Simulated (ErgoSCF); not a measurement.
# A workflow on SiO (SMILES O=[Si])

Aim: the polarisability (HF/cc-pVDZ), then the polarisability (HF/cc-pCVDZ), then the polarisability (HF/cc-pVTZ), then the response to a field (HF/cc-pCVTZ), then the polarisability (HF/cc-pwCVTZ) of SiO. 

The calculation is run with ErgoSCF 3.8.

## Step 1: The system as given

SiO has 2 atoms, charge 0, and is taken as a singlet. As SMILES, `O=[Si]`. The shape is that of a PBE0-D4/def2-TZVP optimisation.

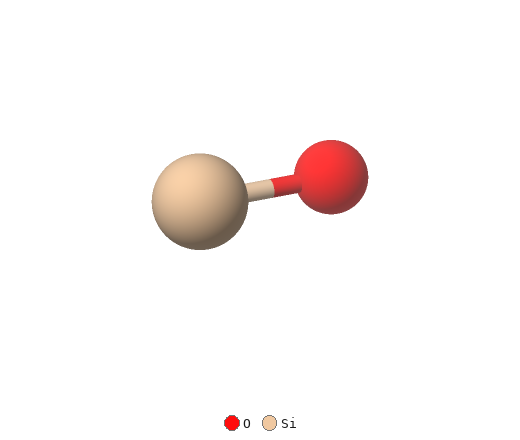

The structure, seen from a chosen angle (oxygen red, silicon light orange).

## Step 2: The polarisability at HF/cc-pVDZ (run 1)

The input, input.ego:

```
# single point, OSi
set_nthreads(1)
molecule_inline
O   -1.21074753   0.43747160  -0.61227126
Si   1.21074753  -0.43747160   0.61227126
EOF
scf.max_number_of_iterations = 70
lr.max_iterations = 30
basis = "cc-pVDZ"
scf.use_diagonalization = 1
tmpdir = "."
scf.output_mulliken_pop = 1
lr.convergence_threshold = 0.0001
get_polarisability "HF" all 0.0
```

The basis set cc-pVDZ is read from a file made from the Basis Set Exchange's data (not shown).

Launch:

```bash
$ ergo input.ego
```

Output:

```text
[...]
INSC SCF_general constructor, number of basis functions: 32
[...]
INSC Energy   1 =       -179.34719727729
[...]
INDE E_LUMO =          0.05574214745
[...]
INSC Energy  14 =       -363.78992213790  ( diff     -0.000000000009948 )
[...]
RESC CONVERGED after  14 iterations.
RESC FINAL ENERGY:       -363.78992213790
[...]
INSC SCF: dipole_moment_x [atomic units] =       1.14306175
INSC SCF: dipole_moment_y [atomic units] =      -0.41301513
INSC SCF: dipole_moment_z [atomic units] =       0.57804277
[...]
```

On the terminal:

```text
Inline main molecule with 2 atoms.
Step  1: ssize:   2 |r|=      3.71372 shift=  0.000000
Step  2: ssize:   4 |r|=     0.779164 shift=  0.000000
Step  3: ssize:   6 |r|=      0.21136 shift=  0.000000
Step  4: ssize:   8 |r|=    0.0788856 shift=  0.000000
Step  5: ssize:  10 |r|=    0.0194197 shift=  0.000000
Step  6: ssize:  12 |r|=     0.003791 shift=  0.000000
Step  7: ssize:  14 |r|=   0.00110715 shift=  0.000000
Step  8: ssize:  16 |r|=   0.00025909 shift=  0.000000
Response << X | X >> at freq     0.000000000:    -23.73629465
Response << Y | X >> at freq     0.000000000:    0.8887663215
Response << Z | X >> at freq     0.000000000:    -1.243888919
Step  1: ssize:   2 |r|=      2.12527 shift=  0.000000
Step  2: ssize:   4 |r|=     0.878875 shift=  0.000000
Step  3: ssize:   6 |r|=     0.312547 shift=  0.000000
Step  4: ssize:   8 |r|=     0.122876 shift=  0.000000
Step  5: ssize:  10 |r|=    0.0184886 shift=  0.000000
Step  6: ssize:  12 |r|=   0.00297298 shift=  0.000000
Step  7: ssize:  14 |r|=  0.000514185 shift=  0.000000
Step  8: ssize:  16 |r|=  0.000150619 shift=  0.000000
Response << X | Y >> at freq     0.000000000:    0.8887600233
Response << Y | Y >> at freq     0.000000000:    -21.59770155
Response << Z | Y >> at freq     0.000000000:    0.4494431793
Step  1: ssize:   2 |r|=      2.50073 shift=  0.000000
Step  2: ssize:   4 |r|=     0.884966 shift=  0.000000
Step  3: ssize:   6 |r|=      0.29899 shift=  0.000000
Step  4: ssize:   8 |r|=     0.118793 shift=  0.000000
Step  5: ssize:  10 |r|=    0.0190188 shift=  0.000000
Step  6: ssize:  12 |r|=   0.00315873 shift=  0.000000
Step  7: ssize:  14 |r|=  0.000645951 shift=  0.000000
Step  8: ssize:  16 |r|=  0.000179565 shift=  0.000000
Response << X | Z >> at freq     0.000000000:    -1.243878632
Response << Y | Z >> at freq     0.000000000:    0.4494426474
Response << Z | Z >> at freq     0.000000000:    -21.90559626
```

Run time: 15 s. Hardware: 1 thread of Arm Neoverse V2, shared host; peak memory 0.26 GiB.

## Step 3: The response to a field at HF/cc-pCVDZ (run 2)

Changes to input.ego since step 2:

```diff
@@ -8,3 +8,3 @@
 lr.max_iterations = 30
-basis = "cc-pVDZ"
+basis = "cc-pCVDZ"
 scf.use_diagonalization = 1
```

The basis set cc-pCVDZ is read from a file made from the Basis Set Exchange's data (not shown).

Launch:

```bash
$ ergo input.ego
```

Output:

```text
[...]
INSC SCF_general constructor, number of basis functions: 45
[...]
INSC Energy   1 =       -122.06379456682
[...]
INDE E_LUMO =          0.05557194976
[...]
INSC Energy  14 =       -363.79145676326  ( diff     -0.000000000000171 )
[...]
RESC CONVERGED after  14 iterations.
RESC FINAL ENERGY:       -363.79145676326
[...]
INSC SCF: dipole_moment_x [atomic units] =       1.14760099
INSC SCF: dipole_moment_y [atomic units] =      -0.41465527
INSC SCF: dipole_moment_z [atomic units] =       0.58033825
[...]
```

On the terminal:

```text
Inline main molecule with 2 atoms.
Step  1: ssize:   2 |r|=      3.83652 shift=  0.000000
Step  2: ssize:   4 |r|=      1.01455 shift=  0.000000
Step  3: ssize:   6 |r|=     0.311524 shift=  0.000000
Step  4: ssize:   8 |r|=     0.113914 shift=  0.000000
Step  5: ssize:  10 |r|=     0.038187 shift=  0.000000
Step  6: ssize:  12 |r|=   0.00831089 shift=  0.000000
Step  7: ssize:  14 |r|=   0.00240002 shift=  0.000000
Step  8: ssize:  16 |r|=  0.000757778 shift=  0.000000
Step  9: ssize:  18 |r|=  0.000169599 shift=  0.000000
Response << X | X >> at freq     0.000000000:    -23.76907326
Response << Y | X >> at freq     0.000000000:    0.8889067671
Response << Z | X >> at freq     0.000000000:    -1.244085482
Step  1: ssize:   2 |r|=      2.80065 shift=  0.000000
Step  2: ssize:   4 |r|=        1.062 shift=  0.000000
Step  3: ssize:   6 |r|=     0.465552 shift=  0.000000
Step  4: ssize:   8 |r|=      0.18577 shift=  0.000000
Step  5: ssize:  10 |r|=    0.0356961 shift=  0.000000
Step  6: ssize:  12 |r|=   0.00572316 shift=  0.000000
Step  7: ssize:  14 |r|=   0.00128194 shift=  0.000000
Step  8: ssize:  16 |r|=  0.000346589 shift=  0.000000
Step  9: ssize:  18 |r|=   0.00012334 shift=  0.000000
Response << X | Y >> at freq     0.000000000:      0.88890693
Response << Y | Y >> at freq     0.000000000:    -21.63011865
Response << Z | Y >> at freq     0.000000000:    0.4495174696
Step  1: ssize:   2 |r|=      3.00612 shift=  0.000000
Step  2: ssize:   4 |r|=      1.14364 shift=  0.000000
Step  3: ssize:   6 |r|=     0.445333 shift=  0.000000
Step  4: ssize:   8 |r|=     0.178576 shift=  0.000000
Step  5: ssize:  10 |r|=    0.0368242 shift=  0.000000
Step  6: ssize:  12 |r|=   0.00626486 shift=  0.000000
Step  7: ssize:  14 |r|=   0.00156067 shift=  0.000000
Step  8: ssize:  16 |r|=  0.000460211 shift=  0.000000
Step  9: ssize:  18 |r|=  0.000137174 shift=  0.000000
Response << X | Z >> at freq     0.000000000:    -1.244084688
Response << Y | Z >> at freq     0.000000000:    0.4495171004
Response << Z | Z >> at freq     0.000000000:    -21.93806541
```

Wall time 24 s (1 thread of Arm Neoverse V2, shared host); peak memory 0.26 GiB.

Runs 3 to 4 aren't shown in full; the table further down has their settings and results.

## Step 4: The response to a field at HF/cc-pwCVTZ (run 5)

Changes to input.ego since step 3:

```diff
@@ -8,3 +8,3 @@
 lr.max_iterations = 30
-basis = "cc-pCVDZ"
+basis = "cc-pwCVTZ"
 scf.use_diagonalization = 1
```

The basis set cc-pwCVTZ is read from a file made from the Basis Set Exchange's data (not shown).

Launch:

```bash
$ ergo input.ego
```

Output:

```text
[...]
INSC SCF_general constructor, number of basis functions: 102
[...]
INSC Energy   1 =        -51.65924909169
[...]
INDE E_LUMO =          0.04455843754
[...]
INSC Energy  18 =       -363.84494502100  ( diff     -0.000000000002899 )
[...]
RESC CONVERGED after  18 iterations.
RESC FINAL ENERGY:       -363.84494502100
[...]
INSC SCF: dipole_moment_x [atomic units] =       1.20225650
INSC SCF: dipole_moment_y [atomic units] =      -0.43440359
INSC SCF: dipole_moment_z [atomic units] =       0.60797737
[...]
```

Standard output:

```text
Inline main molecule with 2 atoms.
Step  1: ssize:   2 |r|=      3.95116 shift=  0.000000
Step  2: ssize:   4 |r|=      1.22436 shift=  0.000000
Step  3: ssize:   6 |r|=     0.347889 shift=  0.000000
Step  4: ssize:   8 |r|=     0.129653 shift=  0.000000
Step  5: ssize:  10 |r|=    0.0481509 shift=  0.000000
Step  6: ssize:  12 |r|=    0.0123073 shift=  0.000000
Step  7: ssize:  14 |r|=   0.00278184 shift=  0.000000
Step  8: ssize:  16 |r|=  0.000807266 shift=  0.000000
Step  9: ssize:  18 |r|=  0.000248666 shift=  0.000000
Response << X | X >> at freq     0.000000000:    -26.58568921
Response << Y | X >> at freq     0.000000000:    0.8012813478
Response << Z | X >> at freq     0.000000000:    -1.121447748
Step  1: ssize:   2 |r|=      3.09648 shift=  0.000000
Step  2: ssize:   4 |r|=      1.10763 shift=  0.000000
Step  3: ssize:   6 |r|=     0.453246 shift=  0.000000
Step  4: ssize:   8 |r|=     0.228568 shift=  0.000000
Step  5: ssize:  10 |r|=    0.0524083 shift=  0.000000
Step  6: ssize:  12 |r|=   0.00875456 shift=  0.000000
Step  7: ssize:  14 |r|=   0.00155087 shift=  0.000000
Step  8: ssize:  16 |r|=   0.00043695 shift=  0.000000
Step  9: ssize:  18 |r|=  0.000125195 shift=  0.000000
Response << X | Y >> at freq     0.000000000:    0.8012804736
Response << Y | Y >> at freq     0.000000000:    -24.65759341
Response << Z | Y >> at freq     0.000000000:    0.4052050431
Step  1: ssize:   2 |r|=       3.2448 shift=  0.000000
Step  2: ssize:   4 |r|=      1.23413 shift=  0.000000
Step  3: ssize:   6 |r|=     0.442986 shift=  0.000000
Step  4: ssize:   8 |r|=      0.21653 shift=  0.000000
Step  5: ssize:  10 |r|=    0.0536931 shift=  0.000000
Step  6: ssize:  12 |r|=   0.00943402 shift=  0.000000
Step  7: ssize:  14 |r|=   0.00188105 shift=  0.000000
Step  8: ssize:  16 |r|=  0.000543018 shift=  0.000000
Step  9: ssize:  18 |r|=  0.000154723 shift=  0.000000
Response << X | Z >> at freq     0.000000000:    -1.121445927
Response << Y | Z >> at freq     0.000000000:    0.4052048272
Response << Z | Z >> at freq     0.000000000:    -24.93518269
```

It took 5.1 min on 1 thread of Arm Neoverse V2, shared host; peak memory 0.28 GiB.

## Step 5: Overview of the runs

| run | level | energy (Eh) | dipole moment (D) | mean polarisability (bohr³) | wall time |
| --- | --- | --- | --- | --- | --- |
| 1 | HF/cc-pVDZ | -363.789922 | 3.42 | 22.4 | 15 s |
| 2 | HF/cc-pCVDZ | -363.791457 | 3.43 | 22.4 | 24 s |
| 3 | HF/cc-pVTZ | -363.838981 | 3.56 | 25.2 | 1.7 min |
| 4 | HF/cc-pCVTZ | -363.842944 | 3.58 | 25.3 | 4.3 min |
| 5 | HF/cc-pwCVTZ | -363.844945 | 3.60 | 25.4 | 5.1 min |

## Step 6: What came out

| quantity | value |
| --- | --- |
| run 5, HF/cc-pwCVTZ: total energy | -363.84495 Eh |
| run 5, HF/cc-pwCVTZ: dipole moment | 3.60 D |
| run 5, HF/cc-pwCVTZ: mean static polarisability | 25.4 bohr³ |

**Reading.** The dipole moment (its size) runs from 3.42 D (HF/cc-pVDZ) to 3.60 D (HF/cc-pwCVTZ). All runs together took 12 min, the longest 5.1 min.
